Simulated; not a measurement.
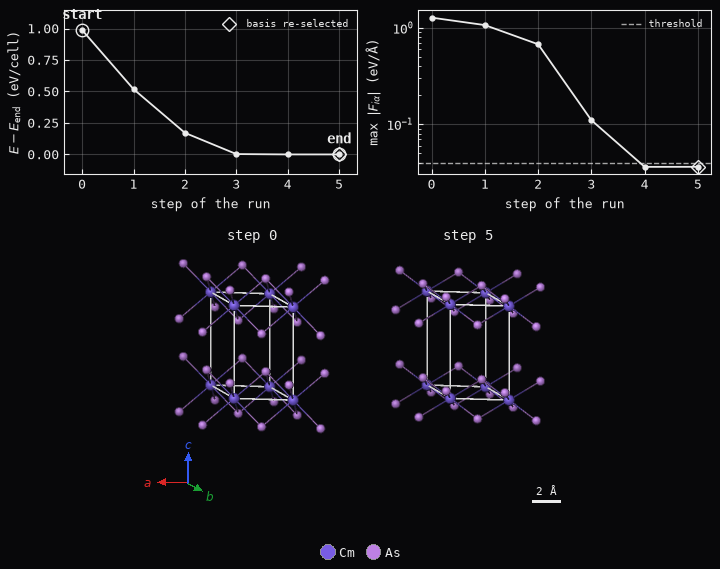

First and last geometry of a relaxation of solid CmAs2 (built on the CdI2 type) (coarse preliminary run), with the history of the run. Style: ball-and-stick. Shown: the cell of the calculation, from a free direction.

Theory: DFT PBEsol, scalar-relativistic, plane waves, PAW.

Input
```yaml
crystal:
  lattice:
    - [4.3770258621, -1.0e-10, 0.0]
    - [-2.188512931, 3.7906155897, 0.0]
    - [0.0, 0.0, 7.061051155]
  atoms:
    - { symbol: Cm, position: [0.0, 0.0, 0.0], spin: 7.38 }
    - { symbol: As, position: [0.3333333333, 0.6666666667, 0.252] }
    - { symbol: As, position: [0.6666666667, 0.3333333333, 0.748] }
basis:
  ecutwfc: 420
  ecutrho_ratio: 4
kpoints:
  mp_grid: { grid: [6, 6, 4] }
hamiltonian:
  xc: pbesol
scf:
  occupations: { method: gaussian, width: 0.05 }
  lower_state_search: "off"
output:
  forces: true
  stress: true
  eigenvalues: true
  populations: true
magnetization:
  spin_polarized: true
relax:
  f_tol: 0.04
  max_steps: 40
  cell: { stress_tol: 0.4, fix: [volume] }
checkpoint:
  read: start.run
  write: ck
  compress: false
  write_wavefunctions: false
  write_every: 100000
```

Question: What do the curves and the structures tell?

Answer: It converged. The energy falls by 0.988 eV per cell of the calculation in 4 accepted moves (5 points after the start). The largest force component goes from 1.3 to 0.036 eV/Å. The pressure goes from −8.03 to −0.41 GPa. The SCF was repeated once at an unchanged geometry on a basis and grid sized afresh for the cell, which shifted the energy by less than 0.05 meV per cell of the calculation at most. The largest moves relative to the cell, 0.61 Å, are those of As2 and As3. As3 goes along +c. Cm stays in place. The drawn cell changes at constant volume: a = b 4.377 → 4.355 Å (−0.5 %), c 7.061 → 7.133 Å (+1.0 %). Among the contacts that change: Cm1–As2 3.091 → 2.779 Å. Among the angles between lasting bonds that change: As2–Cm1–As3 89.8° → 76.8°, Cm1–As2–Cm1 90.2° → 103.2°, As2–Cm1–As2 90.2° → 103.2°. The space group stays P-3m1 (No. 164). The run may lie on a higher electronic state than the lowest, so the end point isn't shown to be the ground-state structure. The run took of the order of 120 core-seconds on a shared host.
